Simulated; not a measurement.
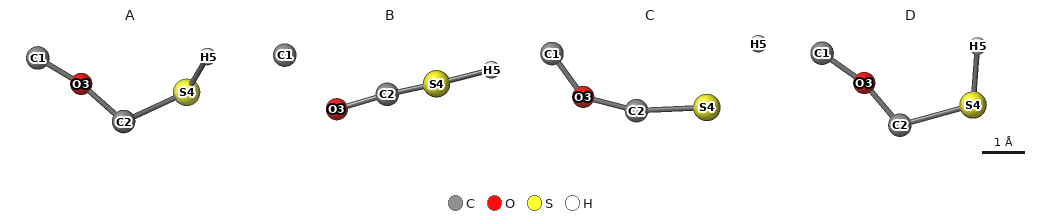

4 geometries from one relaxation of C₂HOS (charge −1), in shuffled order. A ball-and-stick model, seen face on.



Level of theory: RKS PBE-D4/def2-SVPD. Settings: force threshold 0.03 eV/Å; at most 250 steps.

Q: Order the frames from highest to lowest energy.

A: B, C, D, A. They are steps 0, 5, 10, 21, at +13.804 eV, +2.629 eV, +0.265 eV relative to the last. The atom that moves furthest after the best rigid fit is H5 (0.71 Å). By element the largest moves are H 0.71 Å, C 0.68 Å, S 0.67 Å, O 0.62 Å. Among the contacts that change: C1–O3 1.799 → 1.213 Å, C2–S4 1.212 → 1.792 Å, C2–O3 1.263 → 1.372 Å, S4–H5 1.360 → 1.407 Å. New bonds form, among them: C1–O3 (1.80 → 1.21 Å). Among the angles between lasting bonds that change: C2–S4–H5 177.8° → 105.8°, O3–C2–S4 175.6° → 108.0°. Over 20 accepted moves (21 points after the start) the energy falls by 13.804 eV. Largest force component: 35 eV/Å at the start, 0.0096 eV/Å at the end. The line search rejected the trial step at point 13 of the run, counted from 0. The run took 42 s on 2 threads of Arm Neoverse V1, on a shared host.
